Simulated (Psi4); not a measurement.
## Energy and gradient calculation of C₂H₇AlO₂

C₂H₇AlO₂, SMILES C[O][Al]([CH3])[OH], computed with HF/6-31G*, RHF (Psi4 1.11).

The geometry comes from this level: PBE0-D4/def2-TZVP.

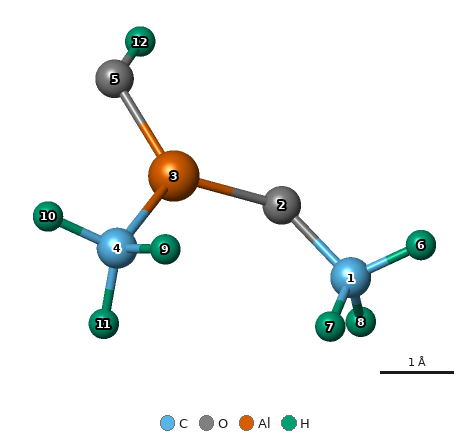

**Figure 1.** The input geometry (ball-and-stick view, seen at a tilt; atoms are numbered from 1 in the order of the input). Sticks mark near contacts. Bond lengths as drawn: Al–C 1.94 Å, Al–O 1.69 Å, C–H 1.09 to 1.10 Å, C–O 1.40 Å and H–O 0.96 Å.

Summary

```tsv
quantity	value
outcome	converged
total energy	−471.538870 hartree
basis functions	93
largest force	0.720 eV/Å
HOMO	−11.43 eV
LUMO	3.22 eV
dipole moment	1.52 D
hardware	1 thread of Intel Xeon (Granite Rapids), 64 GiB of memory available, shared host
wall time	2.2 s
peak memory	0.25 GiB
```

Input file (job.in)
```
memory 1600 mb

molecule {
  C     -1.404700    -0.274300     1.507100
  O     -0.217900     0.396400     1.210800
  Al     0.797400     0.468400    -0.138700
  C      0.451400    -0.514700    -1.773000
  O      2.171000     1.453800    -0.023400
  H     -2.196100     0.442900     1.751600
  H     -1.761400    -0.896000     0.674900
  H     -1.266100    -0.926900     2.376200
  H     -0.519800    -0.248600    -2.200500
  H      1.216700    -0.314600    -2.525900
  H      0.432100    -1.593500    -1.591900
  H      2.374200     1.952100     0.766700
  symmetry c1
}

set {
  basis    6-31G*
  scf_type df
  guess    sad
}

E = gradient('scf')
```

Launch command:
```bash
psi4 -n 1 job.in job.out
```

Log
```
Psi4 1.11 release

gradient() will perform analytic gradient computation.

   => Loading Basis Set <=

    Name: 6-31G*
    Role: ORBITAL
    Keyword: BASIS

         ---------------------------------------------------------
                                   SCF
                              RHF Reference
                        1 Threads,   1525 MiB Core
         ---------------------------------------------------------

  ==> Geometry <==

    Molecular point group: c1
    Full point group: C1

    Geometry (in Angstrom), charge = 0, multiplicity = 1:

       Center              X                  Y                   Z               Mass
    ------------   -----------------  -----------------  -----------------  -----------------
         C           -1.844364335994    -0.620498816185     1.381531340914    12.000000000000
         O           -0.657564335994     0.050201183815     1.085231340914    15.994914619570
         AL           0.357735664006     0.122201183815    -0.264268659086    26.981538530000
         C            0.011735664006    -0.860898816185    -1.898568659086    12.000000000000
         O            1.731335664006     1.107601183815    -0.148968659086    15.994914619570
         H           -2.635764335994     0.096701183815     1.626031340914     1.007825032230
         H           -2.201064335994    -1.242198816185     0.549331340914     1.007825032230
         H           -1.705764335994    -1.273098816185     2.250631340914     1.007825032230
         H           -0.959464335994    -0.594798816185    -2.326068659086     1.007825032230
         H            0.777035664006    -0.660798816185    -2.651468659086     1.007825032230
         H           -0.007564335994    -1.939698816185    -1.717468659086     1.007825032230
         H            1.934535664006     1.605901183815     0.641131340914     1.007825032230

  Running in c1 symmetry.

  Rotational constants: A =      0.17922  B =      0.09185  C =      0.06213 [cm^-1]
  Rotational constants: A =   5372.76097  B =   2753.66750  C =   1862.61730 [MHz]
  Nuclear repulsion =  223.796542925983346

  Charge       = 0
  Multiplicity = 1
  Electrons    = 48
  Nalpha       = 24
  Nbeta        = 24

  ==> Algorithm <==

  SCF Algorithm Type is DF.
  DIIS enabled.
  MOM disabled.
  Fractional occupation disabled.
  Guess Type is SAD.
  Energy threshold   = 1.00e-08
  Density threshold  = 1.00e-08
  Integral threshold = 1.00e-12

  ==> Primary Basis <==

  Basis Set: 6-31G*
    Blend: 6-31G*
    Number of shells: 46
    Number of basis functions: 93
    Number of Cartesian functions: 93
    Spherical Harmonics?: false
    Max angular momentum: 2

   => Loading Basis Set <=

    Name: (6-31G* AUX)
    Role: JKFIT
    Keyword: DF_BASIS_SCF

  ==> Integral Setup <==

  DFHelper Memory: AOs need 0.045 GiB; user supplied 1.118 GiB.
  SCF_SUBTYPE=INCORE selected. In-core MEM_DF algorithm will be used.
  Using in-core AOs.

  ==> MemDFJK: Density-Fitted J/K Matrices <==

    J tasked:                   Yes
    K tasked:                   Yes
    wK tasked:                   No
    Memory [MiB]:              1144
    Algorithm:                 Core
    Schwarz Cutoff:           1E-12
    Mask sparsity (%):       1.7806
    Fitting Condition:        1E-10

   => Auxiliary Basis Set <=

  Basis Set: (6-31G* AUX)
    Blend: CC-PVDZ-JKFIT
    Number of shells: 195
    Number of basis functions: 629
    Number of Cartesian functions: 629
    Spherical Harmonics?: false
    Max angular momentum: 3

  Minimum eigenvalue in the overlap matrix is 8.2579889436E-03.
  Reciprocal condition number of the overlap matrix is 1.2654025760E-03.
    Using symmetric orthogonalization.

  ==> Pre-Iterations <==

  SCF Guess: Superposition of Atomic Densities via on-the-fly atomic UHF (no occupation information).

   -------------------------
    Irrep   Nso     Nmo
   -------------------------
     A         93      93
   -------------------------
    Total      93      93
   -------------------------

  ==> Iterations <==

                           Total Energy        Delta E     RMS |[F,P]|

   @DF-RHF iter SAD:  -469.98266843621866   -4.69983e+02   0.00000e+00
   @DF-RHF iter   1:  -471.32146032507194   -1.33879e+00   7.46510e-03 ADIIS/DIIS
   @DF-RHF iter   2:  -471.47275492714385   -1.51295e-01   4.57156e-03 ADIIS/DIIS
   @DF-RHF iter   3:  -471.53711764347611   -6.43627e-02   5.31662e-04 ADIIS/DIIS
   @DF-RHF iter   4:  -471.53868243664920   -1.56479e-03   1.68823e-04 ADIIS/DIIS
   @DF-RHF iter   5:  -471.53886004156050   -1.77605e-04   3.47565e-05 DIIS
   @DF-RHF iter   6:  -471.53886890630775   -8.86475e-06   8.26314e-06 DIIS
   @DF-RHF iter   7:  -471.53886948203393   -5.75726e-07   3.35943e-06 DIIS
   @DF-RHF iter   8:  -471.53886954270718   -6.06732e-08   8.40797e-07 DIIS
   @DF-RHF iter   9:  -471.53886954997643   -7.26925e-09   1.79959e-07 DIIS
   @DF-RHF iter  10:  -471.53886955037410   -3.97677e-10   4.55641e-08 DIIS
   @DF-RHF iter  11:  -471.53886955039758   -2.34763e-11   1.42753e-08 DIIS
   @DF-RHF iter  12:  -471.53886955039980   -2.21689e-12   3.58263e-09 DIIS
  Energy and wave function converged.

  ==> Post-Iterations <==

    Orbital Energies [Eh]
    ---------------------

    Doubly Occupied:

       1A    -58.446396     2A    -20.533505     3A    -20.532504
       4A    -11.271842     5A    -11.194245     6A     -4.872368
       7A     -3.188426     8A     -3.186626     9A     -3.185109
      10A     -1.317662    11A     -1.288550    12A     -0.919905
      13A     -0.909502    14A     -0.668916    15A     -0.639965
      16A     -0.612943    17A     -0.604794    18A     -0.541011
      19A     -0.538971    20A     -0.504238    21A     -0.484903
      22A     -0.464870    23A     -0.434572    24A     -0.420195

    Virtual:

      25A      0.118470    26A      0.119798    27A      0.174720
      28A      0.194294    29A      0.281223    30A      0.283439
      31A      0.298778    32A      0.309569    33A      0.329002
      34A      0.344194    35A      0.371086    36A      0.387790
      37A      0.390208    38A      0.431831    39A      0.530804
      40A      0.544365    41A      0.679233    42A      0.709175
      43A      0.735868    44A      0.799072    45A      0.804532
      46A      0.858051    47A      0.882395    48A      0.915897
      49A      0.938915    50A      1.072115    51A      1.117074
      52A      1.129854    53A      1.136162    54A      1.179438
      55A      1.196681    56A      1.236775    57A      1.264979
      58A      1.274453    59A      1.285601    60A      1.287786
      61A      1.343396    62A      1.372138    63A      1.373500
      64A      1.479262    65A      1.522837    66A      1.545723
      67A      1.668821    68A      1.830674    69A      1.833365
      70A      1.962056    71A      2.027489    72A      2.081479
      73A      2.098114    74A      2.168823    75A      2.254600
      76A      2.284025    77A      2.334391    78A      2.438962
      79A      2.500210    80A      2.518139    81A      2.521092
      82A      2.557381    83A      2.611509    84A      2.612866
      85A      2.749229    86A      2.830622    87A      2.875109
      88A      2.990297    89A      3.187009    90A      4.159087
      91A      4.297427    92A      4.621251    93A      4.669335

    Final Occupation by Irrep:
              A
    DOCC [    24 ]
    NA   [    24 ]
    NB   [    24 ]

  @DF-RHF Final Energy:  -471.53886955039980

   => Energetics <=

    Nuclear Repulsion Energy =            223.7965429259833456
    One-Electron Energy =               -1097.1467880163495465
    Two-Electron Energy =                 401.8113755399664342
    Total Energy =                       -471.5388695503997951

Computation Completed

Properties will be evaluated at   0.000000,   0.000000,   0.000000 [a0]

Properties computed using the SCF density matrix

 Multipole Moments:

 ------------------------------------------------------------------------------------
     Multipole            Electronic (a.u.)      Nuclear  (a.u.)        Total (a.u.)
 ------------------------------------------------------------------------------------

 L = 1.  Multiply by 2.5417464519 to convert [e a0] to [Debye]
 Dipole X            :          4.3193651           -4.8246373           -0.5052722
 Dipole Y            :          3.6123625           -3.8651384           -0.2527760
 Dipole Z            :          1.4770366           -1.2765018            0.2005348
 Magnitude           :                                                    0.5995081

 ------------------------------------------------------------------------------------

	total time  =          1 seconds =       0.02 minutes

         ------------------------------------------------------------
                                   SCF GRAD
         ------------------------------------------------------------

  ==> Geometry <==

    Molecular point group: c1
    Full point group: C1

    Geometry (in Angstrom), charge = 0, multiplicity = 1:

       Center              X                  Y                   Z               Mass
    ------------   -----------------  -----------------  -----------------  -----------------
         C           -1.844364335994    -0.620498816185     1.381531340914    12.000000000000
         O           -0.657564335994     0.050201183815     1.085231340914    15.994914619570
         AL           0.357735664006     0.122201183815    -0.264268659086    26.981538530000
         C            0.011735664006    -0.860898816185    -1.898568659086    12.000000000000
         O            1.731335664006     1.107601183815    -0.148968659086    15.994914619570
         H           -2.635764335994     0.096701183815     1.626031340914     1.007825032230
         H           -2.201064335994    -1.242198816185     0.549331340914     1.007825032230
         H           -1.705764335994    -1.273098816185     2.250631340914     1.007825032230
         H           -0.959464335994    -0.594798816185    -2.326068659086     1.007825032230
         H            0.777035664006    -0.660798816185    -2.651468659086     1.007825032230
         H           -0.007564335994    -1.939698816185    -1.717468659086     1.007825032230
         H            1.934535664006     1.605901183815     0.641131340914     1.007825032230

  Nuclear repulsion =  223.796542925983346

  ==> Basis Set <==

  Basis Set: 6-31G*
    Blend: 6-31G*
    Number of shells: 46
    Number of basis functions: 93
    Number of Cartesian functions: 93
    Spherical Harmonics?: false
    Max angular momentum: 2

  ==> DFJKGrad: Density-Fitted SCF Gradients <==

    Gradient:                    1
    J tasked:                  Yes
    K tasked:                  Yes
    wK tasked:                  No
    Integrals threads:           1
    Memory [MiB]:             1144
    Schwarz Cutoff:          1E-12
    Fitting Condition:       1E-10

   => Auxiliary Basis Set <=

  Basis Set: (6-31G* AUX)
    Blend: CC-PVDZ-JKFIT
    Number of shells: 195
    Number of basis functions: 629
    Number of Cartesian functions: 629
    Spherical Harmonics?: false
    Max angular momentum: 3

  -Total Gradient:
     Atom            X                  Y                   Z
    ------   -----------------  -----------------  -----------------
       1        0.003347798193     0.001109351849    -0.002523445259
       2        0.006274609080     0.003413240992    -0.001879929062
       3       -0.002147856344    -0.002790564191    -0.002857736453
       4        0.002056004553     0.004572078978     0.006867887544
       5       -0.003138490213    -0.007360474415    -0.011488941310
       6       -0.005560909305     0.004166476986     0.001821669270
       7       -0.003039071666    -0.004240692341    -0.004769148986
       8        0.000223315869    -0.004349015922     0.005693088488
       9       -0.003770822491     0.001517428358    -0.000529196862
      10        0.003440029917     0.001271340999    -0.002524568396
      11       -0.000085166045    -0.003677776378     0.001790904137
      12        0.002400558454     0.006368605087     0.010399416890

	total time  =          0 seconds =       0.00 minutes

    Psi4 run time: 0:00:01.46
```

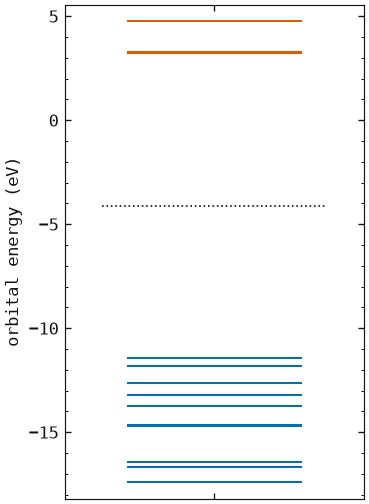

**Figure 2.** Orbital energies near the frontier; the dotted line parts filled from empty levels, and levels within 0.02 eV of each other stand side by side. Highest filled −11.43 eV, lowest empty 3.22 eV, 14.65 eV apart.
